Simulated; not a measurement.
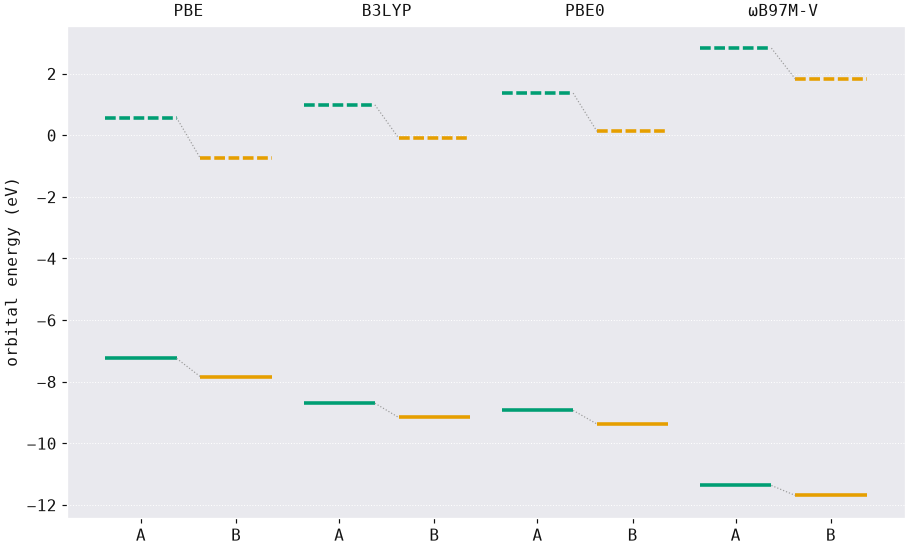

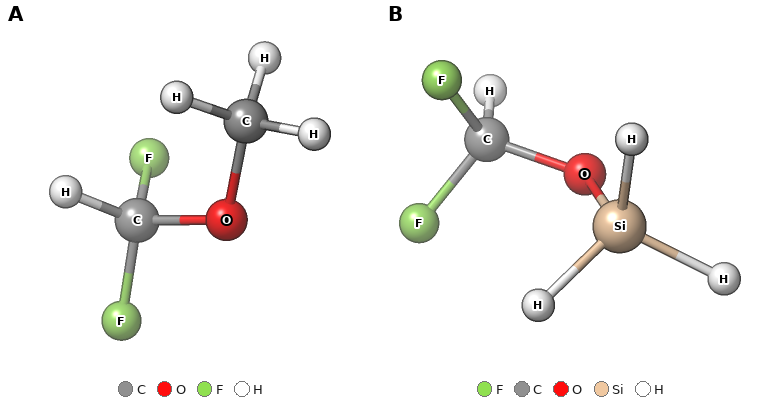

One change: A, C₂H₄F₂O (SMILES COC(F)F), becomes B, CH₄F₂OSi (SMILES FC(F)O[SiH3]). CH₃ on O is replaced by SiH₃. HOMO (solid) and LUMO (dashed) computed in def2-TZVPP at PBE0-D4/def2-TZVP geometries, both minima by their frequencies, gas phase. Empty levels above zero depend strongly on the basis.

Question: What does the change do to HOMO and LUMO?

Answer: PBE: the HOMO falls by 0.60 eV, the LUMO falls by 1.32 eV, and the separation goes from 7.81 to 7.09 eV. B3LYP: the HOMO falls by 0.46 eV, the LUMO falls by 1.08 eV, and the separation goes from 9.68 to 9.07 eV. PBE0: the HOMO falls by 0.44 eV, the LUMO falls by 1.24 eV, and the separation goes from 10.30 to 9.50 eV. ωB97M-V: the HOMO falls by 0.32 eV, the LUMO falls by 1.00 eV, and the separation goes from 14.20 to 13.52 eV.

Question: Do the functionals agree on the effect?

Answer: They agree on the direction for both levels; the HOMO shift lies between −0.60 and −0.32 eV and the LUMO shift between −1.32 and −1.00 eV, while the separations themselves differ by up to 6.4 eV between functionals.

Note: one conformer of each flexible molecule.
